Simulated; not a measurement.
# KNa2AuF2, relaxed, part 2 of 2

Wanted: the geometry at rest of KNa2AuF2 (a structure type of another compound, with these elements put in), relaxing cell and atoms, and its electronic structure there.

DFT, r2SCAN, no spin polarisation, plane waves, PAW. Relaxing cell and atoms.

## Step 6: Real-space fields

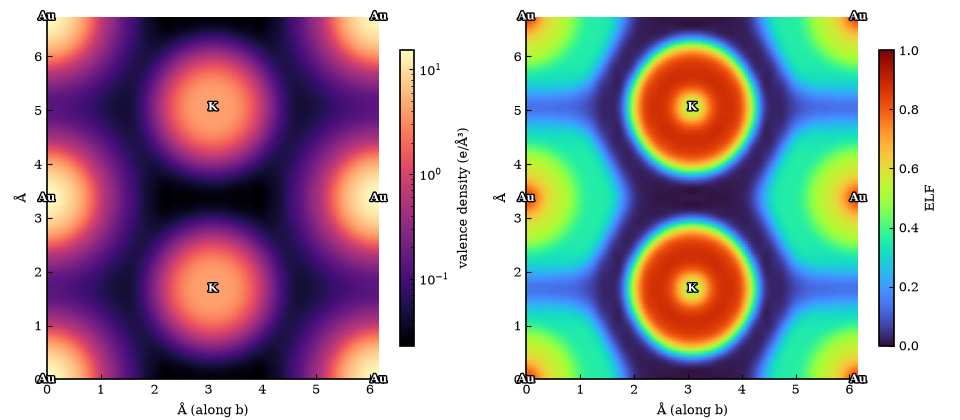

Valence density (left, log scale) and ELF (right) in the plane spanned by b and c at height 0.000 along a (axes of the input's cell); atoms within 0.2 Å are lettered, 1×2 cells. Near the nuclei they are pseudo-fields.

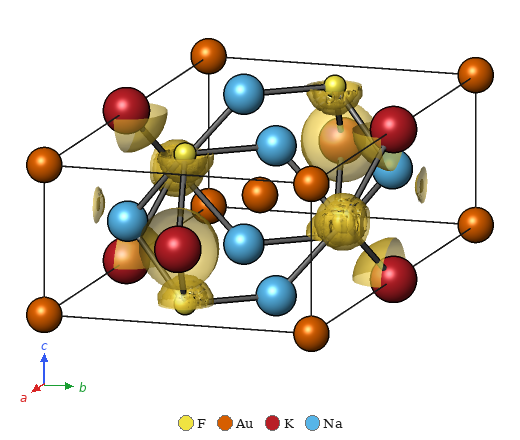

Surface of ELF = 0.81 in one cell.

Scans along the contacts give these minima of the density:

```
 contact  length (Å)  minimum at (fraction)  density (e/Å³)   ELF
  F1–Na9       2.158   deep in a PAW sphere               –     –
   K7–F1       2.684                   0.53           0.114  0.03
 K7–Na11       3.063                   0.57           0.029  0.01
Au5–Na11       3.129                   0.60           0.060  0.03
```

## Step 7: Results

The summary covers parts 1 to 2.

| quantity | value |
| --- | --- |
| moves | 9 |
| energy gained | 664.6 meV/atom |
| largest move | 1.12 Å (F) |
| space group (0.01 Å), before / after | Pnnm / Pnnm |
| cell | a = 11.603 Å, b = 6.168 Å, c = 3.370 Å, α = 90.00°, β = 90.00°, γ = 90.00° |
| volume | 20.10 Å³/atom (-1.4 %) |
| pressure at the end | 0.01 GPa |
| formation energy (elements from separate runs) | -1.92 eV/atom |
| gap (mesh) | 0.71 eV, indirect |
| least direct gap | 1.29 eV |
| Bader charges | F -0.90, Au -0.81, K +0.84, Na +0.88 e |

What this shows: The volume shrank by 1.4 %, and the largest move of an atom is 1.12 Å apart from the change of the cell; the energy fell by 664.6 meV per atom. The shape changed more than that tells: the edges moved by +10, +10, -18 %. The run held to 8 symmetry operations, so a lower structure without them is not ruled out. It is gapped: 0.71 eV, with the least direct gap at 1.29 eV. The run has no spin-orbit coupling, which matters for the gap with elements this heavy. Na loses most charge (+0.88 e on average) and F gains most (-0.90 e). At the density minimum between K and F (2.68 Å) the ELF is 0.03 and the density 0.11 e/Å³, a closed-shell (ionic or weak) contact.

Run time: the run behind this (12 atoms in its input) took 7.4 min (wall time) on 2 threads of Arm Neoverse V1, with a peak memory of 1.2 GiB. The command was `dft run input.yaml --threads 2 --pin off --max-ram 3584MiB --backend cpu --events-out ev --progress --plain --runs-dir out`. The host was shared, and the program was a development build.
